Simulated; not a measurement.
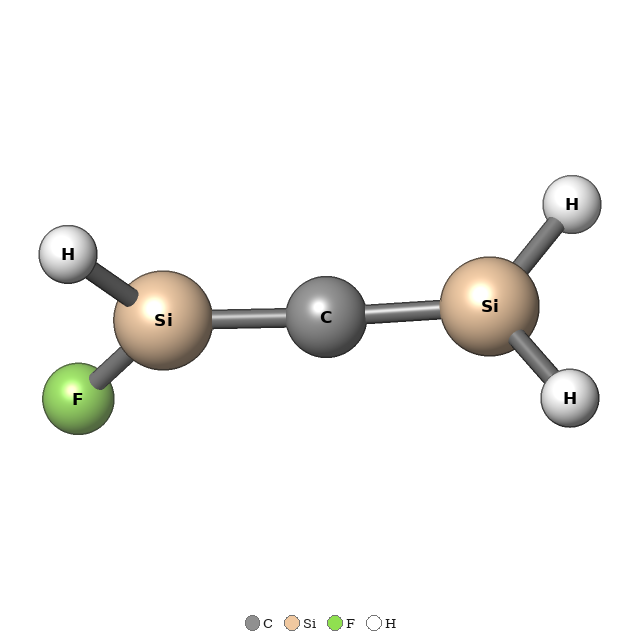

Ball-and-stick drawing of a structure. Every bond is drawn as one stick, whatever its order.

Computed geometry: PBE0-D4/def2-TZVP optimisation. No frequency run is at hand to confirm it as a minimum.

Describe the molecule.

It has 7 atoms: 1 carbon, 3 hydrogen, 1 fluorine and 2 silicon (CH3FSi2). This geometry has Cs symmetry. Coordination: 1 C linear; 2 Si trigonal planar.

Timing: the PBE0-D4/def2-TZVP run behind this (7 atoms in its input) took 21 s of wall time on 2 threads of Intel Xeon Platinum 8488C. The host was shared, and the program was a development build.
